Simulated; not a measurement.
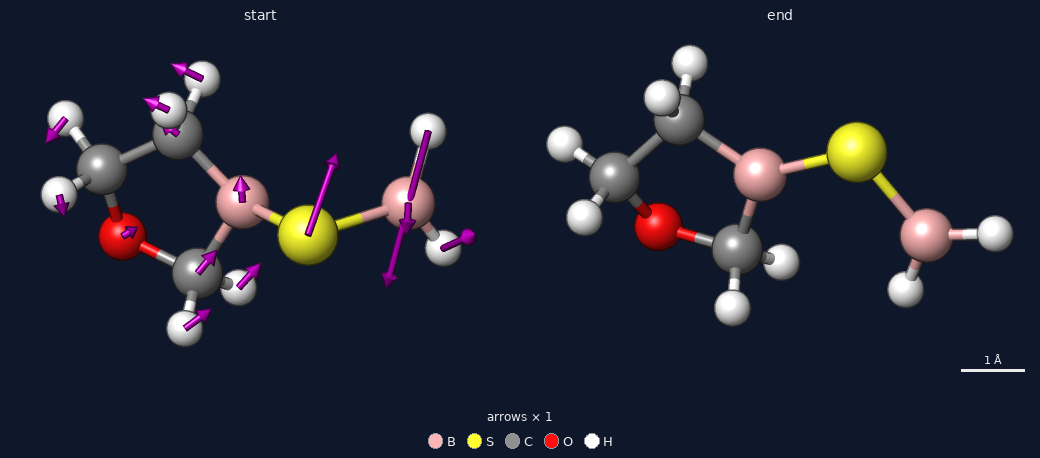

The structure of C₃H₈B₂OS before (left) and after (right) a relaxation, at one scale. The purple arrows give the displacements, at their true length.

The picture is a ball-and-stick view, seen from a free direction.

The run was meant to prepare an end point of a later path (torsion) calculation, from a guessed geometry; whether the relaxed structure still is that end point isn't judged here.

The calculation used RKS B3LYP-D4/def2-SVP. Set-up: no spin polarisation; force threshold 0.015 eV/Å; at most 40 steps.

Q: Describe what moved and what it gained.

A: The energy falls by 192.8 kJ/mol in 25 accepted moves (27 points after the start). The largest force component goes from 3.9 to 0.012 eV/Å. The line search rejected the trial steps at points 21, 23 of the run, counted from 0. The largest move after the best rigid fit is that of an H atom, 2.80 Å. By element the largest moves are H 2.80 Å, S 1.49 Å, B 0.53 Å, C 0.50 Å, O 0.31 Å. Some distances before and after: B–S 1.882 → 1.799 Å, C–H 1.186 → 1.108 Å, B–H 1.128 → 1.202 Å, B–S 1.893 → 1.823 Å. Bond angles that change, for instance: B–S–B 93.0° → 105.0°, S–B–C 118.5° → 130.2°, B–C–H 108.1° → 116.3°. Among other motions, torsion angles change about B–S by about 85°.

The B3LYP-D4/def2-SVP relaxation behind this (15 atoms in its input) took 2.2 min on 2 threads of Arm Neoverse V2, with a peak memory of 0.42 GiB. Launch command: `dft run input.yaml --threads 2 --pin off --max-ram 3072MiB --backend cpu --events-out ev --progress --plain --runs-dir out`. The host was shared, so the time is rough. The program was a development build.
